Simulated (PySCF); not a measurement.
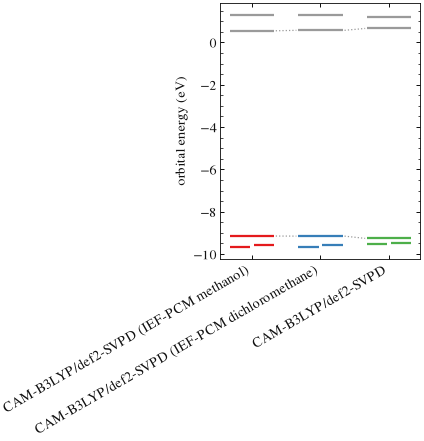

Frontier orbital energies of C₆H₉ClO, SMILES C#C[C@H](Cl)COCC at one geometry, PySCF, at a PBE0-D3(BJ)/def2-SVP geometry (no frequency check). Empty levels are grey, levels within 0.1 eV stand side by side; all columns show the same few orbitals around the gap. Dotted lines join the HOMOs and the LUMOs.

Q: Compare the HOMO-LUMO separations.

A: The separation grows from 9.70 eV (CAM-B3LYP/def2-SVPD (IEF-PCM methanol)) to 9.92 eV (CAM-B3LYP/def2-SVPD).

```
                                        level  HOMO (eV)  LUMO (eV)  separation (eV)
       CAM-B3LYP/def2-SVPD (IEF-PCM methanol)      −9.15       0.55             9.70
CAM-B3LYP/def2-SVPD (IEF-PCM dichloromethane)      −9.15       0.57             9.72
                          CAM-B3LYP/def2-SVPD      −9.26       0.66             9.92
```

Caveats, for all or some of the runs: empty levels above zero depend strongly on the basis; one conformer of a flexible molecule.

Time and hardware: 3 timed runs behind this (TDDFT CAM-B3LYP/def2-SVPD; inputs of 17 atoms) needed 71 to 98 s of wall time each, on one thread of AMD EPYC. The hosts were shared with other jobs.
